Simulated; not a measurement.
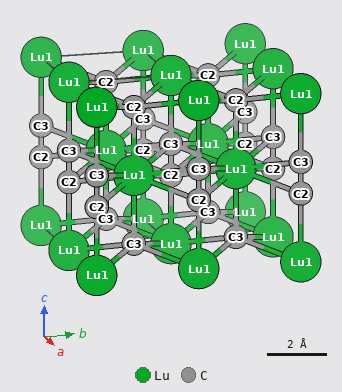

Crystalline LuC₂ (built on the CaC2 type), before the relaxation. A ball-and-stick model of the conventional cell (2 times the calculation's cell), repeated 2 × 2 × 1 with one cell outlined, seen slightly off an axis. Lengths and directions refer to the drawn axes.

Computed with an electronic-structure code, DFT PBE, scalar-relativistic, plane waves, PAW.

The input:
```yaml
crystal:
  lattice:
    - [-1.8070244723, 1.8070244723, 2.9637059469]
    - [1.8070244723, -1.8070244723, 2.9637059469]
    - [1.8070244723, 1.8070244723, -2.9637059469]
  atoms:
    - { symbol: Lu, position: [0.0, 0.0, 0.0] }
    - { symbol: C, position: [0.406, 0.406, 0.0] }
    - { symbol: C, position: [0.594, 0.594, 0.0] }
basis:
  ecutwfc: 420
  ecutrho_ratio: 4
kpoints:
  mp_grid: { grid: [14, 14, 14] }
hamiltonian:
  xc: pbe
scf:
  occupations: { method: gaussian, width: 0.05 }
output:
  forces: true
  stress: true
  eigenvalues: true
relax:
  f_tol: 0.01
  max_steps: 60
  cell: { stress_tol: 0.04 }
```

Run as
```bash
dft run input.yaml --threads 2 --pin off --max-ram 2662MiB --backend cpu --events-out ev --progress --plain --runs-dir out
```

### What does the optimiser find from here?

The largest moves relative to the cell, 0.085 Å, are those of C2 and C3. C3 goes along +c. Lu stays in place. The volume changes by −0.5 %, with a = b 3.614 → 3.570 Å (−1.2 %), c 5.927 → 6.045 Å (+2.0 %). Near-neighbour distances that change, for instance: C2–C3 1.114 → 1.306 Å, Lu1–Lu1 3.614 → 3.570 Å, Lu1–C2 2.407 → 2.369 Å, Lu1–C2 (another image) 2.616 → 2.608 Å. Among the angles between lasting bonds that change: Lu1–C2–Lu1 155.4° → 151.0°, Lu1–C2–Lu1 102.3° → 104.5°, Lu1–C2–C3 77.7° → 75.5°. The space group stays I4/mmm (No. 139). The energy falls by 522 meV per atom in 6 accepted moves (8 points after the start). Largest force component: 20 eV/Å at the start, 0.00049 eV/Å at the end. Pressure: 27.98 GPa at the start and 0.00 GPa at the end. At 2 points the geometry stayed and the basis and grid were re-selected for the new cell (energy shift of 0.1 meV per atom at most each time).

Step by step:

```json
{"step": "0", "E − E(0), meV/atom": "0.00", "largest force component, eV/Å": "19.9078", "pressure, GPa": "27.98", "volume, Å³/atom": "12.903", "note": ""}
{"step": "1", "E − E(0), meV/atom": "-509.39", "largest force component, eV/Å": "2.1022", "pressure, GPa": "5.90", "volume, Å³/atom": "12.585", "note": ""}
{"step": "2", "E − E(0), meV/atom": "-520.02", "largest force component, eV/Å": "0.8199", "pressure, GPa": "0.35", "volume, Å³/atom": "12.934", "note": ""}
{"step": "3", "E − E(0), meV/atom": "-522.08", "largest force component, eV/Å": "0.1640", "pressure, GPa": "-0.09", "volume, Å³/atom": "12.877", "note": ""}
{"step": "4", "E − E(0), meV/atom": "-522.24", "largest force component, eV/Å": "0.0018", "pressure, GPa": "-0.02", "volume, Å³/atom": "12.850", "note": ""}
{"step": "5", "E − E(0), meV/atom": "-522.25", "largest force component, eV/Å": "0.0001", "pressure, GPa": "0.00", "volume, Å³/atom": "12.847", "note": ""}
{"step": "6", "E − E(0), meV/atom": "-522.18", "largest force component, eV/Å": "0.0008", "pressure, GPa": "-0.05", "volume, Å³/atom": "12.847", "note": "same geometry, new basis"}
{"step": "7", "E − E(0), meV/atom": "-522.19", "largest force component, eV/Å": "0.0004", "pressure, GPa": "0.00", "volume, Å³/atom": "12.841", "note": ""}
{"step": "8", "E − E(0), meV/atom": "-522.18", "largest force component, eV/Å": "0.0005", "pressure, GPa": "0.00", "volume, Å³/atom": "12.841", "note": "same geometry, new basis"}
```

The structure at the end:

```xyz
3
Lattice="-1.7850 1.7850 3.0225 1.7850 -1.7850 3.0225 1.7850 1.7850 -3.0225" Properties=species:S:1:pos:R:3 pbc="T T T"
Lu    1.7850    1.7850    3.0225
C     0.0000    0.0000    2.3694
C     1.7850    1.7850    0.6531
```

After the run, drawn alike:

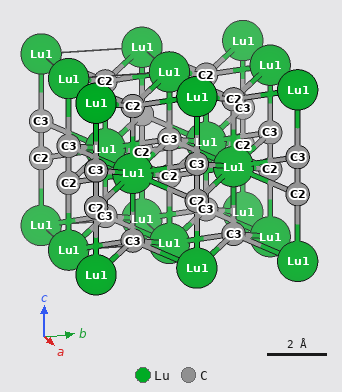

The PBE cell relaxation behind this (3 atoms in its input) took 68 s of wall time on 2 threads of Arm Neoverse V2, with a peak memory of 0.46 GiB. The host was shared, and the program was a development build.
